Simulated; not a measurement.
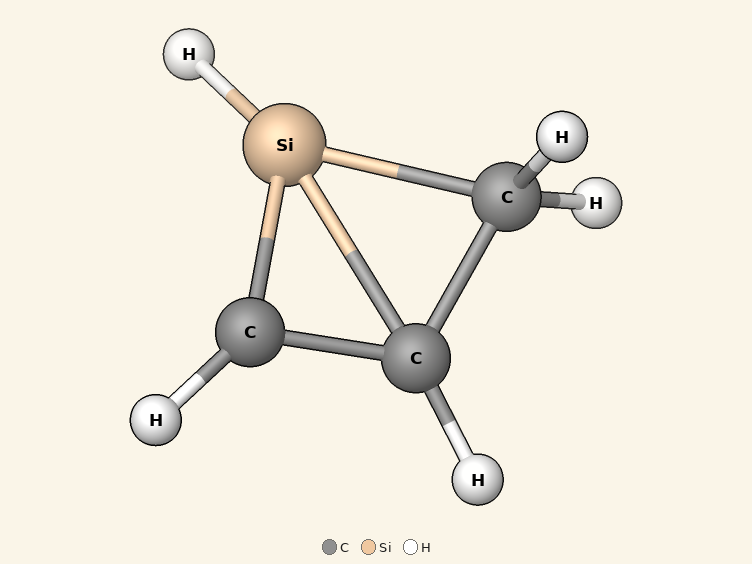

State: charge +1, singlet. Computed geometry: PBE0-D4/def2-TZVP optimisation. No frequency run is at hand to confirm it as a minimum. Properties computed with RKS PBE0-D4/def2-TZVPP.

What does the calculation give?

The species is C3H5Si(+).
- HOMO energy (Kohn–Sham orbital): −14.04 eV
- LUMO energy (Kohn–Sham orbital): −7.95 eV
- HOMO–LUMO gap: 6.09 eV
- dispersion correction: −11.9 kJ/mol

Cost: the PBE0-D4/def2-TZVPP run behind this (9 atoms in its input) took 4.4 s of wall time on 2 threads of Intel Xeon Platinum 8259CL. The host was shared, and the program was a development build.
